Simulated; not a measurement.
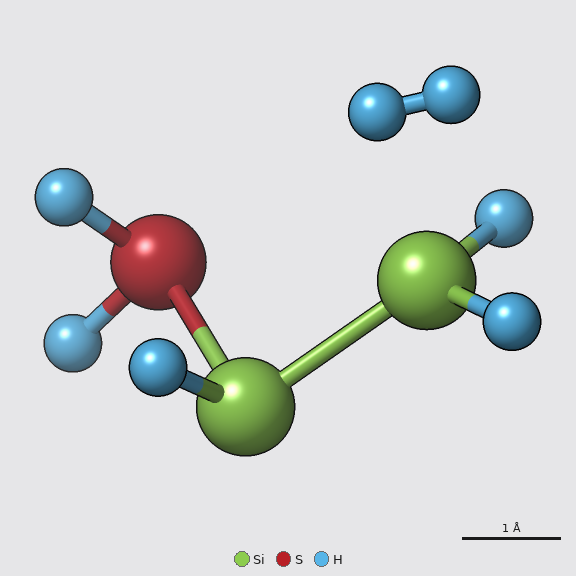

Figure made from data computed with an electronic-structure code.

A ball-and-stick model of a molecule.

State: charge +1, singlet.

Identify the structure.

The species is H7SSi2(+). Judged by distances it falls into 2 fragments: H5SSi2, H2. This geometry has C1 symmetry. Coordination, clear cases only: 1 Si trigonal pyramidal; 1 S trigonal pyramidal.

Run time: the PBE0-D4/def2-TZVP run behind this (10 atoms in its input) took 1.7 min of wall time on 2 threads of Arm Neoverse V1. The host was shared, and the program was a development build.
